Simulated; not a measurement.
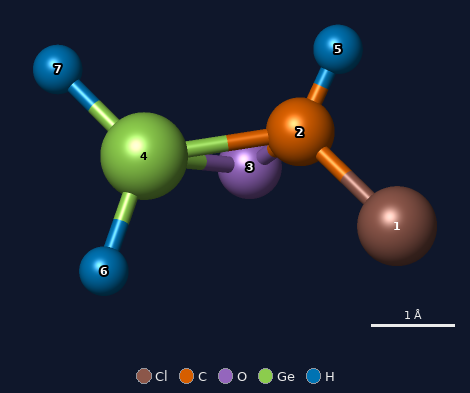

**Figure 1.** The starting structure (ball-and-stick view, seen at a tilt; atoms are numbered from 1 in the order of the input). Sticks mark near contacts.

CH3ClGeO: nudged elastic band (part 1 of 2)

- system: CH3ClGeO
- method: UKS B3LYP-D4/def2-SVP

The run did not end well. It belongs to a series of runs on one base structure; here: band between the two ends.

Input:
```yaml
crystal:
  periodic: [false, false, false]
  atoms:
    - { symbol: Cl, position_ang: [-0.505154, -1.614187, 1.635845] }
    - { symbol: C, position_ang: [0.468688, -0.671017, 0.444552] }
    - { symbol: O, position_ang: [0.171562, -0.867192, -0.875461] }
    - { symbol: Ge, position_ang: [-0.303775, 0.892248, -0.385763] }
    - { symbol: H, position_ang: [1.525462, -0.736164, 0.742511] }
    - { symbol: H, position_ang: [-1.825179, 1.041958, -0.406448] }
    - { symbol: H, position_ang: [0.529797, 1.886454, -1.200736] }
magnetization:
  spin_polarized: true
basis:
  gaussian: { orbitals: def2-SVP }
hamiltonian:
  xc: b3lyp
  dispersion: d4
neb:
  order_check: false
  images: 7
  f_tol: 0.03
  max_iterations: 17
  final_atoms:
    - { symbol: Cl, position_ang: [-0.07799215, -0.74458057, 2.19772036] }
    - { symbol: C, position_ang: [0.10225771, -0.48400936, 0.4970297] }
    - { symbol: O, position_ang: [0.69631486, -1.52115457, -0.06433738] }
    - { symbol: Ge, position_ang: [-0.90590473, 0.87319999, -0.43659567] }
    - { symbol: H, position_ang: [0.83535045, -1.32229705, -1.00713931] }
    - { symbol: H, position_ang: [0.04308475, 1.01118082, -1.68316322] }
    - { symbol: H, position_ang: [-0.63170989, 2.11976074, 0.45098552] }
  initial_path:
    images:
      - { positions_ang: [[-0.505154, -1.614187, 1.635845], [0.468688, -0.671017, 0.444552], [0.171562, -0.867192, -0.875461], [-0.303775, 0.892248, -0.385763], [1.525462, -0.736164, 0.742511], [-1.825179, 1.041958, -0.406448], [0.529797, 1.886454, -1.200736]] }
      - { positions_ang: [[-0.5343852, -1.57516002, 1.65749898], [0.47100345, -0.6230567, 0.51615699], [0.21943306, -0.84587179, -0.80740195], [-0.29916455, 0.89642494, -0.37039115], [1.50152329, -0.79747714, 0.57102669], [-1.83904229, 0.97827127, -0.45630559], [0.54203324, 1.89896943, -1.15608397]] }
      - { positions_ang: [[-0.5636164, -1.53613303, 1.67915296], [0.4733189, -0.57509639, 0.58776197], [0.26730412, -0.82455157, -0.7393429], [-0.2945541, 0.90060188, -0.3550193], [1.47758459, -0.85879027, 0.39954238], [-1.85290558, 0.91458454, -0.50616317], [0.55426948, 1.91148485, -1.11143194]] }
      - { positions_ang: [[-0.5928476, -1.49710605, 1.70080694], [0.47563435, -0.52713609, 0.65936696], [0.31517519, -0.80323136, -0.67128385], [-0.28994365, 0.90477882, -0.33964745], [1.45364588, -0.92010341, 0.22805807], [-1.86676887, 0.85089781, -0.55602076], [0.56650571, 1.92400028, -1.06677991]] }
      - { positions_ang: [[-0.6220788, -1.45807906, 1.72246092], [0.47794979, -0.47917578, 0.73097194], [0.36304625, -0.78191115, -0.60322479], [-0.2853332, 0.90895576, -0.32427561], [1.42970717, -0.98141655, 0.05657376], [-1.88063216, 0.78721108, -0.60587834], [0.57874195, 1.93651571, -1.02212789]] }
      - { positions_ang: [[-0.48605714, -1.27970444, 1.84127578], [0.38402677, -0.48038418, 0.67248638], [0.4463634, -0.966722, -0.46850294], [-0.44047608, 0.90001682, -0.35235562], [1.28111799, -1.06663667, -0.20935451], [-1.39970293, 0.84320351, -0.87519956], [0.27612899, 1.98232697, -0.65384953]] }
      - { positions_ang: [[-0.35003548, -1.10132982, 1.96009064], [0.29010375, -0.48159257, 0.61400082], [0.52968055, -1.15153286, -0.33378109], [-0.59561896, 0.89107788, -0.38043564], [1.13252881, -1.1518568, -0.47528277], [-0.91877371, 0.89919595, -1.14452078], [-0.02648397, 2.02813822, -0.28557118]] }
      - { positions_ang: [[-0.21401381, -0.92295519, 2.0789055], [0.19618073, -0.48280096, 0.55551526], [0.6129977, -1.33634372, -0.19905923], [-0.75076185, 0.88213893, -0.40851566], [0.98393963, -1.23707692, -0.74121104], [-0.43784448, 0.95518838, -1.413842], [-0.32909693, 2.07394948, 0.08270717]] }
      - { positions_ang: [[-0.07799215, -0.74458057, 2.19772036], [0.10225771, -0.48400936, 0.4970297], [0.69631486, -1.52115457, -0.06433738], [-0.90590473, 0.87319999, -0.43659567], [0.83535045, -1.32229705, -1.00713931], [0.04308475, 1.01118082, -1.68316322], [-0.63170989, 2.11976074, 0.45098552]] }
```

Launched with:
```bash
dft run input.yaml --threads 2 --pin off --max-ram 3072MiB --backend cpu --events-out ev --progress --plain --runs-dir out
```

The program's output:
```
Engine: dft, x86_64-unknown-linux-gnu
Functional definition: B3LYP
  parameter a0 = 0.2
  parameter ax = 0.72
  parameter ac = 0.81
  exchange = (1 - a0 - ax)*slater_x + ax*b88_x + a0*exact_x
  correlation = (1 - ac)*vwn_rpa_c + ac*lyp_c
977 factors; integrals over basis functions are off by at most 4.2e-4 eV
mean field evaluation 1: about -72154.9526 eV, gradient 3.7e1 eV
mean field evaluation 2: about -72116.6888 eV, gradient 9.8e1 eV
mean field evaluation 4: about -72160.2483 eV, gradient 7.3e0 eV
mean field evaluation 8: about -72160.4595 eV, gradient 4.3e-1 eV
mean field evaluation 16: about -72160.4601 eV, gradient 3.4e-5 eV
mean field -72160.46010507 eV, -2651.8479967446 hartree, gradient 3.4e-5 eV, S^2 0.000000; 0 other end points of the search recorded, 0 dependent functions left out
the calculation of the forces begins
reference -72160.46032928 eV, -2651.8480049842 hartree; 33, 33 occupied and 60, 60 virtual orbitals, 977 factors
980 factors; integrals over basis functions are off by at most 1.0e-3 eV
mean field evaluation 32: about -72160.0490 eV, gradient 5.3e-5 eV
mean field -72160.04897162 eV, -2651.8328878692 hartree, gradient 3.0e-5 eV, S^2 0.000000; 1 other end points of the search recorded, 0 dependent functions left out
[... from here on the field's lines of each further geometry are left out, up to the last ...]
NEB iter   1: max|band force component| = 7.354e1 eV/Å  barrier→ = 27.6111 eV  barrier← = 27.2160 eV  Δτ_max = 0.2000 Å  (456 SCF iters)
NEB iter   2: max|band force component| = 1.556e1 eV/Å  barrier→ = 5.8918 eV  barrier← = 5.4966 eV  Δτ_max = 0.2000 Å  (289 SCF iters)
NEB iter   3: max|band force component| = 8.233e0 eV/Å  barrier→ = 3.1839 eV  barrier← = 2.7887 eV  Δτ_max = 0.1946 Å  (296 SCF iters)
NEB iter   4: max|band force component| = 3.816e0 eV/Å  barrier→ = 3.5285 eV  barrier← = 3.1334 eV  Δτ_max = 0.1963 Å  (286 SCF iters)
NEB iter   5: max|band force component| = 1.803e0 eV/Å  barrier→ = 3.6795 eV  barrier← = 3.2843 eV  Δτ_max = 0.1998 Å  (364 SCF iters)
NEB iter   6: max|band force component| = 1.804e0 eV/Å  barrier→ = 3.3759 eV  barrier← = 2.9808 eV  Δτ_max = 0.2000 Å  (419 SCF iters)
NEB iter   7: max|band force component| = 1.058e1 eV/Å  barrier→ = 2.9553 eV  barrier← = 2.5601 eV  Δτ_max = 0.1008 Å  (358 SCF iters)
NEB iter   8: max|band force component| = 1.216e0 eV/Å  barrier→ = 2.7801 eV  barrier← = 2.3849 eV  Δτ_max = 0.1475 Å  (344 SCF iters)
NEB iter   9: max|band force component| = 2.609e0 eV/Å  barrier→ = 2.3057 eV  barrier← = 1.9105 eV  Δτ_max = 0.0755 Å  (371 SCF iters)
NEB iter  10: max|band force component| = 1.633e0 eV/Å  barrier→ = 2.1323 eV  barrier← = 1.7371 eV  Δτ_max = 0.0739 Å  (277 SCF iters)
NEB iter  11: max|band force component| = 1.641e0 eV/Å  barrier→ = 2.0616 eV  barrier← = 1.6664 eV  CI = image 4  Δτ_max = 0.1486 Å  (270 SCF iters)
NEB iter  12: max|band force component| = 2.388e0 eV/Å  barrier→ = 2.1887 eV  barrier← = 1.7935 eV  CI = image 4  Δτ_max = 0.0747 Å  (293 SCF iters)
NEB iter  13: max|band force component| = 2.550e0 eV/Å  barrier→ = 2.2154 eV  barrier← = 1.8202 eV  CI = image 4  Δτ_max = 0.1498 Å  (288 SCF iters)
NEB iter  14: max|band force component| = 3.162e0 eV/Å  barrier→ = 2.1924 eV  barrier← = 1.7973 eV  CI = image 4  Δτ_max = 0.0744 Å  (325 SCF iters)
NEB iter  15: max|band force component| = 2.731e0 eV/Å  barrier→ = 2.1869 eV  barrier← = 1.7918 eV  CI = image 4  Δτ_max = 0.1487 Å  (341 SCF iters)
NEB iter  16: max|band force component| = 6.856e0 eV/Å  barrier→ = 2.1722 eV  barrier← = 1.7770 eV  CI = image 4  Δτ_max = 0.0743 Å  (434 SCF iters)
the calculation of the forces begins
reference -72159.82489010 eV, -2651.8246530250 hartree; 33, 33 occupied and 60, 60 virtual orbitals, 980 factors
these checks for a lower state are left out or cut short: starts, cluster_reference, orbital_swaps, neighbouring_geometries, increment
979 factors; integrals over basis functions are off by at most 9.5e-4 eV
mean field -72160.00402429 eV, -2651.8312360854 hartree, gradient 1.5e-5 eV, S^2 0.000000; 0 other end points of the search recorded, 0 dependent functions left out
the calculation of the forces begins
reference -72160.00425190 eV, -2651.8312444497 hartree; 33, 33 occupied and 60, 60 virtual orbitals, 979 factors
NEB iter  17: max|band force component| = 2.848e0 eV/Å  barrier→ = 2.1798 eV  barrier← = 1.7846 eV  CI = image 4  Δτ_max = 0.1488 Å  (362 SCF iters)
```

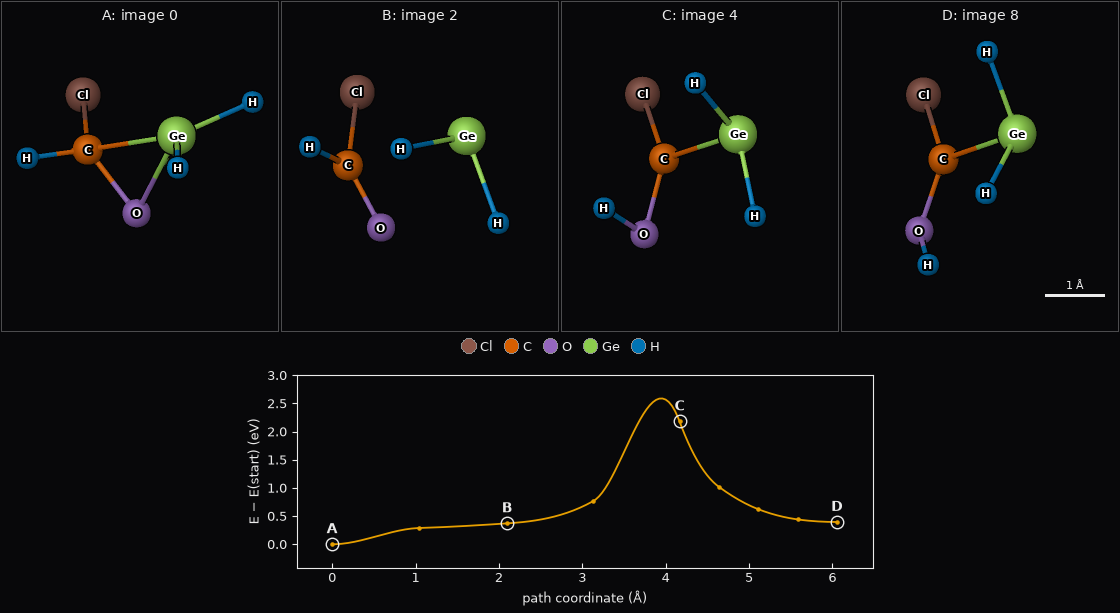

**Figure 2.** Images of the last band (counted from 0; ball-and-stick, seen at a tilt) above the energy along the path; the line is a cubic interpolation that uses the forces. The highest image is number 4, 2.180 eV above the start and 1.785 eV above the end (the climbing image); the end lies 0.395 eV above the start. The path is 6.06 Å long. The band had not converged after 17 iterations.

Cost: the B3LYP-D4/def2-SVP path search behind this (7 atoms in its input) lasted 23 min of wall time on 2 threads of AMD EPYC 7571, with a peak memory of 0.37 GiB. The host was shared with other jobs. The program was a development build.
